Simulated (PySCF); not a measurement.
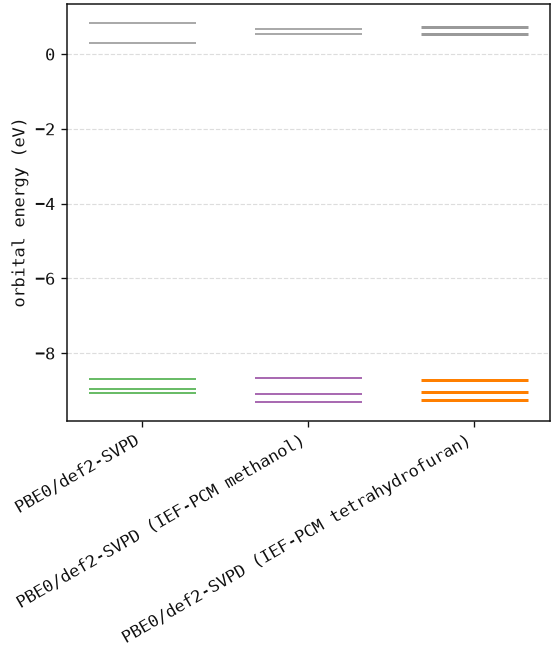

Frontier orbital energies of C₅H₈O₃, SMILES CC[C@@H]1COC(=O)O1 at one geometry, PySCF 2.14.0, at a PBE0-D3(BJ)/def2-SVP geometry (no frequency check). Empty levels are grey, levels within 0.1 eV stand side by side; all columns show the same few orbitals around the gap.

Q: Compare the HOMO-LUMO separations.

A: The separation grows from 8.99 eV (PBE0/def2-SVPD) to 9.24 eV (PBE0/def2-SVPD (IEF-PCM tetrahydrofuran)).

```tsv
level	HOMO (eV)	LUMO (eV)	separation (eV)
PBE0/def2-SVPD	−8.69	0.30	8.99
PBE0/def2-SVPD (IEF-PCM methanol)	−8.67	0.53	9.20
PBE0/def2-SVPD (IEF-PCM tetrahydrofuran)	−8.71	0.54	9.24
```

Caveats, for all or some of the runs: empty levels above zero depend strongly on the basis; one conformer of a flexible molecule.

Timing: 3 timed runs behind this (TDDFT PBE0/def2-SVPD; inputs of 16 atoms) took 1.8 to 2.1 min of wall time each, on one thread (processor not recorded).
